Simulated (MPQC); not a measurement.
# A workflow on triplet HCl

Wanted: a single-point energy (triplet HCl, ZAPT2/cc-pVDZ), then the energy (singlet HCl, MP2/cc-pVDZ), then a single-point energy (triplet HCl, ZAPT2/cc-pVDZ), then a single-point energy (singlet HCl, MP2/cc-pVDZ), then a single-point energy (triplet HCl, ZAPT2/cc-pVDZ) of ClH. The setting varied is the frozen core orbitals. 

Program for the calculation: MPQC 2.3.1.

9 further runs of the same task are left out: 3 that didn't finish, 6 set aside as unsound or not needed.

## 1. The molecule

HCl: 2 atoms, total charge 0, spin state triplet. SMILES of the parent species: `Cl`. Geometry: relaxed at PBE0-D4/def2-TZVP. That shape belongs to the parent species and isn't relaxed for this state.

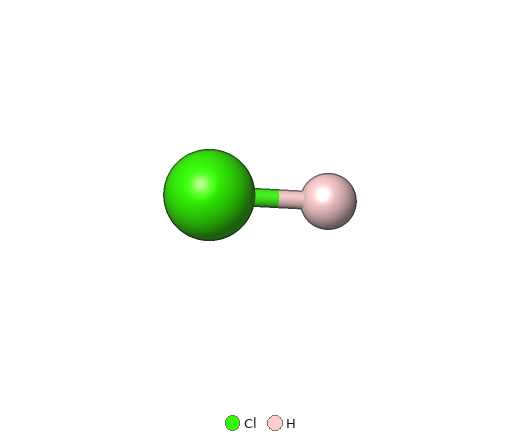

The structure, seen from a chosen angle (chlorine green, hydrogen pink).

## 2. The energy at ZAPT2/cc-pVDZ (run 1)

run.in reads:

```
% emacs should use -*- KeyVal -*- mode
molecule<Molecule>: (
  symmetry = c1
  unit = bohr
  { atoms geometry } = {
    Cl [ 1.03179046 -0.33731611 0.53063510 ]
    H  [ -1.03179046 0.33731611 -0.53063510 ]
  }
)
basis<GaussianBasisSet>: (
  name = "cc-pVDZ"
  molecule = $:molecule
  basisdir = "."
  puream = yes
)
mpqc: (
  checkpoint = no
  savestate = no
  restart = no
  do_energy = yes
  do_gradient = no
  optimize = no
  mole<MBPT2>: (
    molecule = $:molecule
    basis = $:basis
    memory = 1000000000
    method = zapt
    nfzc = 5
    reference<HSOSHF>: (
      molecule = $:molecule
      basis = $:basis
      total_charge = 0
      multiplicity = 3
      memory = 1000000000
      print_evals = yes
      maxiter = 70
      value_accuracy = 1e-08
      guess_wavefunction<HSOSHF>: (
        molecule = $:molecule
        total_charge = 0
        multiplicity = 3
        memory = 1000000000
        value_accuracy = 1e-3
        basis<GaussianBasisSet>: (
          name = "STO-3G"
          molecule = $:molecule
        )
      )
    )
  )
)
```

The basis set cc-pVDZ is read from a file made from the Basis Set Exchange's data (not shown).

Started as:

```sh
$ mpqc run.in > run.out
```

Output:

```text
MPQC: Massively Parallel Quantum Chemistry
[...]
      HSOSSCF::init: total charge = 0
[...]
   npass  rest  nbasis  nshell  nfuncmax  ndocc  nsocc  nvir  nfzc  nfzv
[...]
      iter     1 energy = -454.6491031307 delta = 8.91647e-01
[...]
  LUMO is    11   A =   0.490408
  total scf energy = -459.8243206457
[...]
Value of the MolecularEnergy: -459.9549759570
[...]
        symmetry = c1
[...]
```

It took 0.52 s on 1 thread of Arm Neoverse V2, shared host.

## 3. The singlet: the energy at MP2/cc-pVDZ (run 2)

Edit run.in of step 2 so:

```diff
@@ -26,5 +26,5 @@
     memory = 1000000000
-    method = zapt
-    nfzc = 5
-    reference<HSOSHF>: (
+    method = mp
+    nfzc = 1
+    reference<CLHF>: (
       molecule = $:molecule
@@ -32,3 +32,2 @@
       total_charge = 0
-      multiplicity = 3
       memory = 1000000000
@@ -37,6 +36,5 @@
       value_accuracy = 1e-08
-      guess_wavefunction<HSOSHF>: (
+      guess_wavefunction<CLHF>: (
         molecule = $:molecule
         total_charge = 0
-        multiplicity = 3
         memory = 1000000000
```

The basis set cc-pVDZ is read from a file made from the Basis Set Exchange's data (not shown).

Started as:

```sh
$ mpqc run.in > run.out
```

Output:

```text
MPQC: Massively Parallel Quantum Chemistry
[...]
      CLSCF::init: total charge = 0
[...]
      nbasis = 10
[...]
      iter     1 energy = -455.0244678291 delta = 8.54050e-01
[...]
  LUMO is    10   A =   0.147971
  total scf energy = -460.0894485168
[...]
  MP2 correlation energy [au]:         -0.152626775879
  MP2 energy [au]:                   -460.242075292662
Value of the MolecularEnergy: -460.2420752927
[...]
        symmetry = c1
[...]
```

Wall time 0.44 s (1 thread of Arm Neoverse V2, shared host).

Runs 3 to 4 aren't shown in full; the table further down has their settings and results.

## 4. A single-point energy at ZAPT2/cc-pVDZ (run 5)

Edit run.in of step 3 so:

```diff
@@ -26,5 +26,5 @@
     memory = 1000000000
-    method = mp
-    nfzc = 1
-    reference<CLHF>: (
+    method = zapt
+    nfzc = 0
+    reference<HSOSHF>: (
       molecule = $:molecule
@@ -32,2 +32,3 @@
       total_charge = 0
+      multiplicity = 3
       memory = 1000000000
@@ -36,5 +37,6 @@
       value_accuracy = 1e-08
-      guess_wavefunction<CLHF>: (
+      guess_wavefunction<HSOSHF>: (
         molecule = $:molecule
         total_charge = 0
+        multiplicity = 3
         memory = 1000000000
```

The basis set cc-pVDZ is read from a file made from the Basis Set Exchange's data (not shown).

Started as:

```sh
$ mpqc run.in > run.out
```

Output:

```text
MPQC: Massively Parallel Quantum Chemistry
[...]
      HSOSSCF::init: total charge = 0
[...]
   npass  rest  nbasis  nshell  nfuncmax  ndocc  nsocc  nvir  nfzc  nfzv
[...]
      iter     1 energy = -454.6491031307 delta = 8.91647e-01
[...]
  LUMO is    11   A =   0.490408
  total scf energy = -459.8243206457
[...]
Value of the MolecularEnergy: -459.9612287468
[...]
        symmetry = c1
[...]
```

It took 0.52 s on 1 thread of Arm Neoverse V2, shared host.

## 5. All runs side by side

| run | level | frozen core orbitals | partner | energy (Eh) | correlation energy (mEh) | wall time |
| --- | --- | --- | --- | --- | --- | --- |
| 1 | ZAPT2/cc-pVDZ | 5 | triplet | -459.954976 | -130.7 | 0.52 s |
| 2 | MP2/cc-pVDZ | 1 | base | -460.242075 | -152.6 | 0.44 s |
| 3 | ZAPT2/cc-pVDZ | 1 | triplet | -459.961203 | -136.9 | 0.52 s |
| 4 | MP2/cc-pVDZ | 0 | base | -460.242102 | -152.7 | 0.44 s |
| 5 | ZAPT2/cc-pVDZ | 0 | triplet | -459.961229 | -136.9 | 0.52 s |

## 6. Summary of results

| quantity | value |
| --- | --- |
| run 5, ZAPT2/cc-pVDZ: total energy | -459.96123 Eh |
| run 5, ZAPT2/cc-pVDZ: correlation energy | -136.9 mEh |

All runs together took 2.4 s, the longest 0.52 s.
